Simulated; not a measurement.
# Simulated scanning tunnelling microscopy of three layers of 1T-TaSe₂

Constant-current images of three layers of 1T-TaSe₂, simulated with r²SCAN-D4, 24 × 24 k-points in the plane, at a sample bias of −1.5 V and +1.5 V. Heights count from the topmost atom.

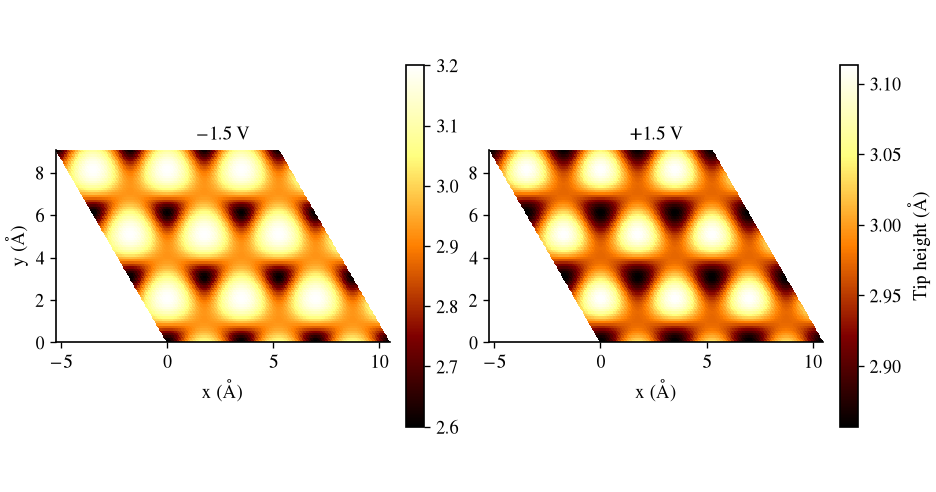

At −1.5 V, where electrons tunnel out of filled states of the sample, the tip stands highest over a Se atom of the outermost layer, and its height varies by 0.60 Å. At +1.5 V, where electrons tunnel into empty states of the sample, the tip stands highest over a Se atom of the outermost layer, and its height varies by 0.26 Å. Both polarities show the maximum at the same kind of site. The images rest on the density of states at the tip's centre (Tersoff–Hamann), without a real tip's shape or forces.

The run (SCF and DOS, r2SCAN-D4, TaSe2, 9 atoms, k-mesh 24×24×1, cutoff 500 eV) took 3.1 min on 4 threads of Arm Neoverse V1, shared host.
